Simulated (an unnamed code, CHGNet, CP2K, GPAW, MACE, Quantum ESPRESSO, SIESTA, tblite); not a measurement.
# CP2K on wurtzite SiC, size series (72 atoms): settings against a plane-wave reference

Aim: run wurtzite SiC, size series (72 atoms) in CP2K and see how near its forces come to a plane-wave reference.

Program: CP2K 2026.2. Level of theory: the method is named at each step. Results are calculated unless marked as measured.

### 1. The structure

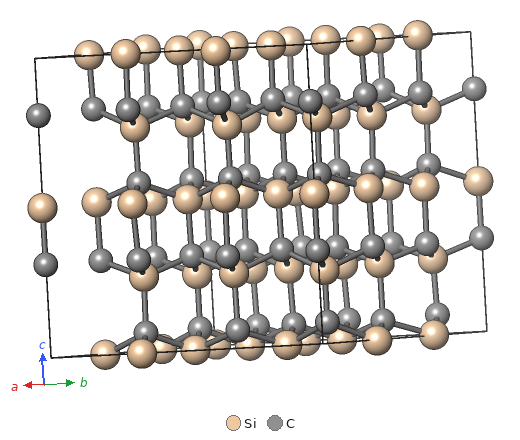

The cell as given, slightly off an axis (silicon light orange, carbon grey). Bonds to atoms that aren't drawn are left out. Some periodic images of atoms are drawn too.

The cell holds 72 atoms: 36 Si and 36 C. Its edges and angles: a = 9.228 Å, b = 9.228 Å, c = 10.096 Å, α = 90.0°, β = 90.0°, γ = 120.0°. It derives from SiC (wurtzite), repeated 3×3×2. Wurtzite SiC (a = 3.076 Å, c = 5.048 Å), 3 x 3 x 2 conventional cells; ideal positions. Then every atom was moved at random, 0.03 Å r.m.s. a Cartesian component.

The yardstick, on the same geometry:

```
method                                           : Kohn-Sham DFT, PBE, PAW, plane waves (unnamed code); cutoff 420 eV, Γ point, fermi-dirac smearing of 0.05 eV; PAW set soft_2
r.m.s. force component                           : 0.9796 eV/Å
longest force                                    : 4.452 eV/Å
pressure                                         : 5.148 GPa
gap (highest filled to lowest empty level) : 1.998 eV
SCF cycles                                       : 7
time                                             : 6.8 s on 4 threads of Arm Neoverse V1, shared host
CPU time                                         : 22 s
```

### 2. PBE, DZVP-MOLOPT-SR, 450/50 Ry, diagonalisation

Method: Kohn-Sham DFT, PBE, GTH-PBE pseudopotentials, Gaussian and plane waves, DZVP-MOLOPT-SR-GTH, diagonalisation.

File input.inp:

```
&GLOBAL
  PROJECT cell
  RUN_TYPE ENERGY_FORCE
  PRINT_LEVEL LOW
&END GLOBAL
&FORCE_EVAL
  METHOD QS
  STRESS_TENSOR ANALYTICAL
  &DFT
    BASIS_SET_FILE_NAME BASIS_MOLOPT
    POTENTIAL_FILE_NAME GTH_POTENTIALS
    &MGRID
      CUTOFF 450
      REL_CUTOFF 50
    &END MGRID
    &QS
      EPS_DEFAULT 1.0E-12
    &END QS
    &SCF
      SCF_GUESS ATOMIC
      EPS_SCF 5.0E-06
      MAX_SCF 200
      ADDED_MOS 14
      &DIAGONALIZATION
        ALGORITHM STANDARD
      &END DIAGONALIZATION
      &SMEAR ON
        METHOD FERMI_DIRAC
        ELECTRONIC_TEMPERATURE [K] 580
      &END SMEAR
      &MIXING
        METHOD BROYDEN_MIXING
        ALPHA 0.3
        NBROYDEN 12
      &END MIXING
      &PRINT
        &RESTART OFF
        &END RESTART
      &END PRINT
    &END SCF
    &XC
      &XC_FUNCTIONAL PBE
      &END XC_FUNCTIONAL
    &END XC
    &PRINT
      &MULLIKEN ON
      &END MULLIKEN
      &HIRSHFELD ON
        SHAPE_FUNCTION DENSITY
      &END HIRSHFELD
      &MO ON
        EIGENVALUES T
        OCCUPATION_NUMBERS T
        MO_INDEX_RANGE 133 156
        &EACH
          QS_SCF 0
        &END EACH
        ADD_LAST NUMERIC
      &END MO
    &END PRINT
  &END DFT
  &SUBSYS
    &CELL
      A 9.22800 0.00000 0.00000
      B -4.61400 7.99168 0.00000
      C 0.00000 0.00000 10.09600
    &END CELL
    &COORD
      SCALED
      Si 0.00790 0.00894 0.00317
      C 0.10932 0.22534 0.05961
      Si 0.10937 0.21982 0.24977
      C 0.00141 1.00000 0.31162
      Si 0.99777 0.99682 0.50083
      C 0.10631 0.21872 0.56114
      Si 0.11349 0.22816 0.75296
      C 0.00243 0.00328 0.80947
      Si 0.99643 0.33193 0.99889
      C 0.11287 0.56274 0.06335
      Si 0.11583 0.55566 0.24901
      C 0.99775 0.33948 0.31070
      Si 0.00352 0.33141 0.49943
      C 0.11087 0.55236 0.56191
      Si 0.10364 0.55059 0.74867
      C 0.00101 0.33240 0.81313
      Si 0.99942 0.66467 0.99322
      C 0.11065 0.88879 0.06515
      Si 0.11112 0.88343 0.25179
      C 0.00455 0.67058 0.30774
      Si 0.99969 0.66961 0.50264
      C 0.11669 0.89003 0.56490
      Si 0.10809 0.88768 0.74922
      C 0.99983 0.66594 0.82131
      Si 0.33049 0.00474 0.00204
      C 0.44517 0.21725 0.06476
      Si 0.44879 0.21980 0.24700
      C 0.33248 0.99799 0.30666
      Si 0.33540 0.00166 0.49664
      C 0.44689 0.21751 0.56130
      Si 0.45062 0.22424 0.75291
      C 0.33359 0.00409 0.80994
      Si 0.33229 0.32847 0.99778
      C 0.44707 0.56336 0.06230
      Si 0.44330 0.55451 0.24884
      C 0.33031 0.33255 0.31613
      Si 0.32906 0.33400 0.50340
      C 0.44843 0.56207 0.56509
      Si 0.45122 0.56306 0.74896
      C 0.32953 0.33402 0.81133
      Si 0.33534 0.66942 0.00245
      C 0.44472 0.88942 0.05931
      Si 0.43856 0.88482 0.25164
      C 0.32825 0.66315 0.31086
      Si 0.33316 0.67156 0.50245
      C 0.44380 0.88254 0.56105
      Si 0.44351 0.88864 0.74464
      C 0.32633 0.66088 0.81515
      Si 0.66170 0.99524 0.99724
      C 0.78118 0.22085 0.06364
      Si 0.77726 0.22222 0.25148
      C 0.66202 0.99782 0.31130
      Si 0.66543 0.99617 0.50617
      C 0.78295 0.22527 0.56432
      Si 0.77932 0.22021 0.74985
      C 0.66162 0.00091 0.81734
[... 12 atom lines left out ...]
      Si 0.66253 0.66156 0.50334
      C 0.78492 0.89085 0.56274
      Si 0.77986 0.89139 0.75268
      C 0.66585 0.66323 0.81700
    &END COORD
    &KIND Si
      BASIS_SET DZVP-MOLOPT-SR-GTH-q4
      POTENTIAL GTH-PBE-q4
    &END KIND
    &KIND C
      BASIS_SET DZVP-MOLOPT-SR-GTH-q4
      POTENTIAL GTH-PBE-q4
    &END KIND
  &END SUBSYS
  &PRINT
    &FORCES ON
    &END FORCES
    &STRESS_TENSOR ON
    &END STRESS_TENSOR
  &END PRINT
&END FORCE_EVAL
```

Started as:

```console
$ OMP_NUM_THREADS=2 cp2k.psmp -i input.inp > output.txt
```

Numbers of over 12 decimals in the logs are rounded to 6 here.

What it wrote:

```text
CP2K| version string:                                       CP2K version 2026.2
 CP2K| Input file name                                                 input.inp
 GLOBAL| Basis set file name                                        BASIS_MOLOPT
 GLOBAL| Potential file name                                      GTH_POTENTIALS
 GLOBAL| Run type                                                   ENERGY_FORCE
 GLOBAL| Total number of message passing processes                             1
 GLOBAL| Number of threads for this process                                    2
 TOTAL NUMBERS AND MAXIMUM NUMBERS
  Total number of            - Atomic kinds:                                   2
                             - Atoms:                                         72
                             - Shell sets:                                    72
                             - Shells:                                       360
                             - Primitive Cartesian functions:                324
                             - Cartesian basis functions:                   1008
                             - Spherical basis functions:                    936
  Maximum angular momentum of- Orbital basis functions:                        2
                             - Local part of the GTH pseudopotential:          2
                             - Non-local part of the GTH pseudopotential:      2
 SCF PARAMETERS         Density guess:                                    ATOMIC
                        max_scf:                                             200
                        eps_scf:                                        5.00E-06
                        added MOs                                        14    0
                        Mixing method:                            BROYDEN_MIXING
                                                charge density mixing in g-space
                        Smear method:                                FERMI_DIRAC
                        Electronic temperature [K]:                        580.0
                        Electronic temperature [a.u.]:                  1.84E-03
                        Accuracy threshold:                             1.00E-10
 Extrapolation method: initial_guess
 Number of electrons:                                                        288
 Number of occupied orbitals:                                                144
 Number of molecular orbitals:                                               158
 Number of orbital functions:                                                936
 Number of independent orbital functions:                                    936
 SCF WAVEFUNCTION OPTIMIZATION
  Step     Update method      Convergence         Total energy    Change
     1 NoMix/Diag. 0.30E+00     1.49264469      -351.4204228083 -3.51E+02
     2 Broy./Diag. 0.30E+00     0.12353092      -332.5355082561  1.89E+01
     3 Broy./Diag. 0.30E+00     0.06937517      -343.7644985311 -1.12E+01
     4 Broy./Diag. 0.30E+00     0.00858439      -347.0940502134 -3.33E+00
[...]
10 Broy./Diag. 0.30E+00     0.00000692      -346.8250093212 -8.28E-04
    11 Broy./Diag. 0.30E+00     0.00000458      -346.8256130690 -6.04E-04
  *** SCF run converged in    11 steps ***
  Electronic density on regular grids:       -288.0000000000        0.0000000000
  Core density on regular grids:              287.9999999996       -0.0000000004
  Total charge density on r-space grids:       -0.0000000004
  Total charge density g-space grids:          -0.0000000004
  Overlap energy of the core charge distribution:               1.48872e-07
  Self energy of the core charge distribution:               -849.348013
  Core Hamiltonian energy:                                    233.796552
  Hartree energy:                                             378.784667
  Exchange-correlation energy:                               -110.058820
  Electronic entropic energy:                                  -2.8729e-10
  Fermi energy:                                                 0.344979
  Total energy:                                              -346.825613
  Total energy (extrapolated to T->0):                       -346.825613
 MO| EIGENVALUES AND OCCUPATION NUMBERS
 MO|
 MO|  Index      Eigenvalue [a.u.]        Eigenvalue [eV]             Occupation
 MO|    133               0.269295               7.327898               2.000000
 MO|    134               0.270722               7.366724               2.000000
 MO|    135               0.273221               7.434711               2.000000
[...]
MO|    155               0.443216              12.060519               0.000000
 MO|    156               0.443533              12.069141               0.000000
 MO| Sum:                                                             288.000000
 MO| E(Fermi):            0.344979 a.u.          9.387359 eV
 !-----------------------------------------------------------------------------!
                     Mulliken Population Analysis
 #  Atom  Element  Kind  Atomic population                           Net charge
       1     Si       1          3.577742                              0.422258
       2     C        2          4.432945                             -0.432945
       3     Si       1          3.580575                              0.419425
[...]
71     Si       1          3.575303                              0.424697
      72     C        2          4.426073                             -0.426073
 # Total charge                            288.000000                 -0.000000
 !-----------------------------------------------------------------------------!
 !-----------------------------------------------------------------------------!
                           Hirshfeld Charges
  #Atom  Element  Kind  Ref Charge     Population                    Net charge
      1       Si     1       4.000          3.684                         0.316
      2       C      2       4.000          4.314                        -0.314
      3       Si     1       4.000          3.684                         0.316
[...]
71       Si     1       4.000          3.682                         0.318
     72       C      2       4.000          4.314                        -0.314
  Total Charge                                                           -0.000
 !-----------------------------------------------------------------------------!
 ENERGY| Total FORCE_EVAL ( QS ) energy [hartree]           -346.825960
 FORCES| Atomic forces [hartree/bohr]
 FORCES|   Atom     x               y               z               |f|
 FORCES|      1 -1.22530501E-02 -3.94315517E-02 -6.60261133E-03   4.18160134E-02
 FORCES|      2  1.69825056E-02  4.59604390E-03  9.99727881E-03   2.02354812E-02
 FORCES|      3 -5.69272782E-03  1.17307878E-02  8.49750057E-03   1.55636129E-02
[...]
FORCES|     71 -2.53850374E-03 -3.91082142E-03  2.38368696E-03   5.23645767E-03
 FORCES|     72  2.39889250E-03  2.08361797E-02 -3.24254074E-02   3.86174587E-02
 FORCES| Sum    -1.04442972E-04 -3.07544748E-05 -3.32977292E-05
 FORCES| Total atomic force                                       1.13854780E-04
 STRESS| Analytical stress tensor [bar]
 STRESS|                        x                   y                   z
 STRESS|      x        4.55390018022E+04   8.30081931153E+03  -1.00727607399E+03
 STRESS|      y        8.30081931153E+03   4.72800261357E+04  -2.30678511673E+03
 STRESS|      z       -1.00727607399E+03  -2.30678511673E+03   3.30905862356E+04
 STRESS| 1/3 Trace                                             4.19698713912E+04
```

Banners, paths, timers and routine set-up lines are dropped from the logs unmarked, and long logs keep their key lines alone; longer cuts are marked.

Compared with the plane-wave run:

* r.m.s. force component: 0.9854 eV/Å
* r.m.s. difference of force components: 13.66 meV/Å
* longest difference of force vectors: 51.72 meV/Å
* force difference over r.m.s. force: 1.394 %
* slope of forces against the reference's: 1.006
* correlation of force components: 0.9999
* gap (highest filled to lowest empty level): 2.051 eV
* gap difference: 0.0529 eV
* pressure: 4.197 GPa
* pressure difference: -0.9509 GPa

Length of the force difference by element (eV/Å):

```tsv
element	atoms	mean	most
C	36	0.019	0.033
Si	36	0.024	0.052
```

Levels nearest the highest filled one (eV from it): -1.04, -1.00, -0.93, -0.93, -0.89, -0.83, -0.73, -0.73, -0.63, -0.22, -0.06, 0.00, 2.05, 2.07, 3.16, 3.17, 3.21, 3.22, 3.26, 3.27, 3.57, 3.62, 3.69, 3.70.

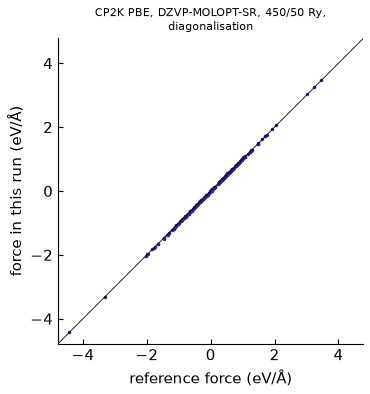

Force components against those of the reference; the line marks equality.

Local excerpt of 9 atoms (numbers count through the whole input) about Si47, picked at random; x, y, z are measured from there.

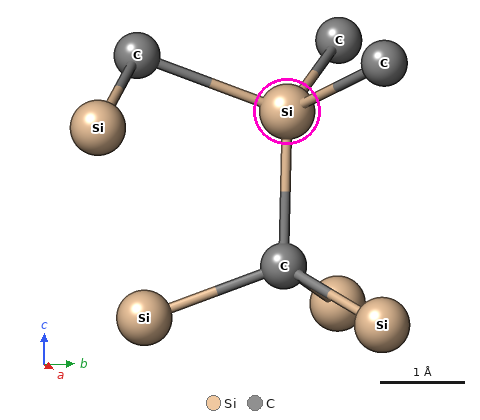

The atoms of the table, within 3.1 Å (arrows a, b, c point along x, y, z); some may hide others; the central atom is ringed.

```tsv
atom	x	y	z	distance (Å)	bonds	Hirshfeld charge (e)	Fx	Fy	Fz (eV/Å)
Si47	0.00	0.00	0.00	0.00	4	0.32	-0.77	-0.60	2.07
C46	0.03	-0.05	-1.85	1.85	4	-0.32	-0.50	1.75	-0.01
C56	1.49	0.90	0.73	1.89	4	-0.31	1.00	-0.46	-1.98
C32	-1.55	0.92	0.66	1.92	4	-0.31	0.11	-0.56	0.27
C48	-0.03	-1.82	0.71	1.95	4	-0.31	0.56	0.98	-1.12
Si53	1.55	0.86	-2.41	2.99	4	0.32	0.69	0.66	-1.51
Si45	-0.02	-1.73	-2.45	3.00	4	0.32	0.39	-1.83	-0.74
Si39	1.57	-2.60	0.04	3.04	4	0.31	-1.37	-1.05	1.23
Si29	-1.52	0.90	-2.50	3.06	4	0.33	0.21	-0.46	0.30
```

Forces lie 1.4 % from the reference's.

### 3. PBE, DZVP-MOLOPT-SR, 450/70 Ry, diagonalisation

Method: Kohn-Sham DFT, PBE, GTH-PBE pseudopotentials, Gaussian and plane waves, DZVP-MOLOPT-SR-GTH, diagonalisation.

Edit input.inp of step 2 so:

```diff
@@ -13,3 +13,3 @@
       CUTOFF 450
-      REL_CUTOFF 50
+      REL_CUTOFF 70
     &END MGRID
@@ -68,4 +68,27 @@
     &COORD
-      SCALED
-[... 72 atom lines left out: the same atoms as in the first run ...]
+      Si 0.03165 0.07145 0.03200
+      C -0.03091 1.80085 0.60182
+      Si -0.00498 1.75673 2.52168
+      C -4.60099 7.99168 3.14612
+      Si 4.60809 7.96627 5.05638
+      C -0.02815 1.74794 5.66527
+      Si -0.00544 1.82338 7.60188
+      C 0.00729 0.02621 8.17241
+      Si 7.66353 2.65268 10.08479
+      C -1.55492 4.49724 0.63958
+      Si -1.49494 4.44066 2.51400
+      C 7.64088 2.71302 3.13683
+      Si -1.49664 2.64852 5.04225
+      C -1.52548 4.41428 5.67304
+      Si -1.58403 4.40014 7.55857
+      C -1.52437 2.65643 8.20936
+      Si 6.15586 5.31183 10.02755
+      C -3.07980 7.10293 0.65775
+      Si -3.05073 7.06009 2.54207
+      C -3.05207 5.35906 3.10694
+[... 48 atom lines left out ...]
+      Si 3.06139 5.28698 5.08172
+      C 3.13286 7.11939 5.68142
+      Si 3.08367 7.12370 7.59906
+      C 3.08432 5.30032 8.24843
     &END COORD
```

What it wrote:

```text
CP2K| version string:                                       CP2K version 2026.2
 CP2K| Input file name                                                 input.inp
 GLOBAL| Basis set file name                                        BASIS_MOLOPT
 GLOBAL| Potential file name                                      GTH_POTENTIALS
 GLOBAL| Run type                                                   ENERGY_FORCE
 GLOBAL| Total number of message passing processes                             1
 GLOBAL| Number of threads for this process                                    2
[... lines left out ...]
                        Smear method:                                FERMI_DIRAC
[... lines left out ...]
 Number of electrons:                                                        288
[... lines left out ...]
  Step     Update method      Convergence         Total energy    Change
[... lines left out ...]
  *** SCF run converged in    11 steps ***
[... lines left out ...]
  Fermi energy:                                                 0.344979
  Total energy:                                              -346.825611
  Total energy (extrapolated to T->0):                       -346.825611
[... lines left out ...]
 MO| E(Fermi):            0.344979 a.u.          9.387361 eV
[... lines left out ...]
     72       C      2       4.000          4.314                        -0.314
  Total Charge                                                           -0.000
 !-----------------------------------------------------------------------------!
 ENERGY| Total FORCE_EVAL ( QS ) energy [hartree]           -346.825957
 FORCES| Atomic forces [hartree/bohr]
 FORCES|   Atom     x               y               z               |f|
 FORCES|      1 -1.22522169E-02 -3.94312657E-02 -6.60111578E-03   4.18152635E-02
 FORCES|      2  1.69802344E-02  4.59484460E-03  9.99853775E-03   2.02339249E-02
 FORCES|      3 -5.69484834E-03  1.17315155E-02  8.49697868E-03   1.55646523E-02
[...]
FORCES|     71 -2.53602526E-03 -3.90963887E-03  2.38164399E-03   5.23344326E-03
 FORCES|     72  2.39918449E-03  2.08369061E-02 -3.24233900E-02   3.86161749E-02
 FORCES| Sum    -1.03930678E-04 -3.11384506E-05 -3.37631423E-05
 FORCES| Total atomic force                                       1.13627192E-04
 STRESS| Analytical stress tensor [bar]
 STRESS|                        x                   y                   z
 STRESS|      x        4.55376072316E+04   8.30173075860E+03  -1.00745751215E+03
 STRESS|      y        8.30173075860E+03   4.72798303873E+04  -2.30664691168E+03
 STRESS|      z       -1.00745751215E+03  -2.30664691168E+03   3.30900744353E+04
 STRESS| 1/3 Trace                                             4.19691706847E+04
```

Numbers from this run, and their distance from the reference:

```yaml
r_m_s_force_component: 0.9854 eV/Å
r_m_s_difference_of_force_components: 13.66 meV/Å
longest_difference_of_force_vectors: 51.72 meV/Å
force_difference_over_r_m_s_force: 1.395 %
slope_of_forces_against_the_reference_s: 1.006
correlation_of_force_components: 0.9999
spacing_of_highest_filled_and_lowest_empty_level: 2.051 eV
gap_difference: 0.0529 eV
pressure: 4.197 GPa
pressure_difference: -0.951 GPa
energy_less_the_same_level_run_s: 0.0009 meV/atom
r_m_s_force_difference_from_the_same_level_run: 0.089 meV/Å
```

Against the first run (1.4 %), the force difference from the reference is 1.4 %: the change moves forces by 0.089 meV/Å r.m.s., so most of the difference comes from elsewhere.

(Part 1 of 2 ends here.)

[Also dropped from logs without a mark: logging warnings of Python, and SIESTA's first energy breakdown and zero terms.]

[Logs are printed without paths, hosts, clocks, repeated set-up lines and the standing remarks that a program may print on its own settings, such as how far it seeks lower states.]

[Hosts, paths, dates, database ids (printed as entryN), source tags and the programs' standing remarks are cut or masked in the printed files.]

[This study's Quantum ESPRESSO runs used version 7.5.]
